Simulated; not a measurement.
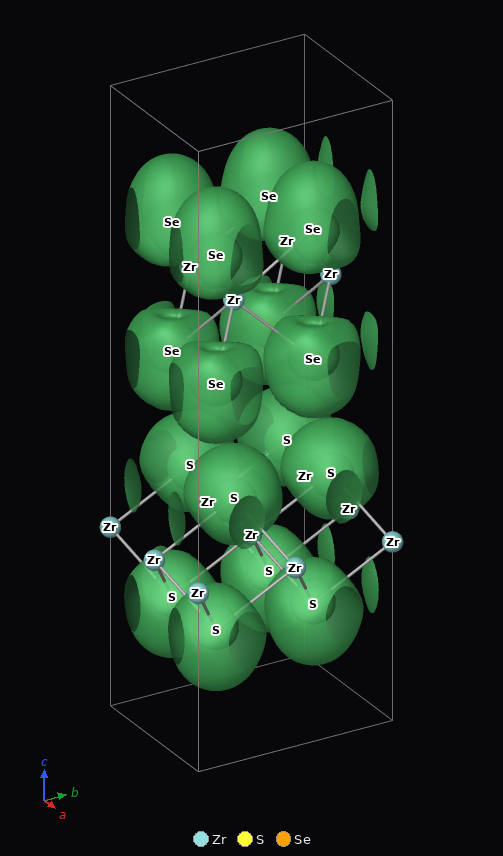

Figure. ZrSeS (slab). Isosurface of the ELF at 0.7 (green), seen slightly off an axis. Only the valence region is drawn (cores and ρ < 0.01 e/Å³ removed). Sticks mark near contacts.

A point of a scan over the structure, not its minimum; PAW files of the earlier set (soft_1).

Computed with DFT PBE+D3(BJ), scalar-relativistic, plane waves, PAW.

Core electrons are frozen (PAW), and the valence fields are smoothed inside the atomic spheres.

```xyz
6
Lattice="3.6568 0.0000 0.0000 -1.8284 3.1669 0.0000 0.0000 0.0000 23.8032" Properties=species:S:1:pos:R:3 pbc="T T T"
Zr    0.0000    0.0000    5.9587
S     0.0000    2.1113    7.4173
S     1.8284    1.0556    4.5000
Zr    0.0000    2.1113   12.5902
Se    1.8284    1.0556   14.2831
Se    1.8284    1.0556   10.8973
```

### What do the ELF domains correspond to?

The ELF exceeds this value in two regions wrapped around S (the valence shell of each) and two regions wrapped around Se (the valence shell of each), counted in one cell of 6 atoms. Counts are for one cell; the picture repeats the cell along the surface. Profiles from the grid: Zr–S (2.57 Å): the ELF peaks at about 0.85 in the valence shell of S, 0.8 Å from its nucleus, and is about 0.40 at the midpoint. Zr–Se (2.71 Å): the ELF is about 0.50 at the midpoint.

Time and hardware: the PBE+D3(BJ) single point behind this (6 atoms in its input) needed 20 s of wall time on one thread of Arm Neoverse V2, with a peak memory of 0.47 GiB. The command was `dft run input.yaml --threads 1 --pin off --max-ram 3072MiB --backend cpu --events-out ev --progress --plain --runs-dir out`. The host was shared with other jobs. The program was a development build.
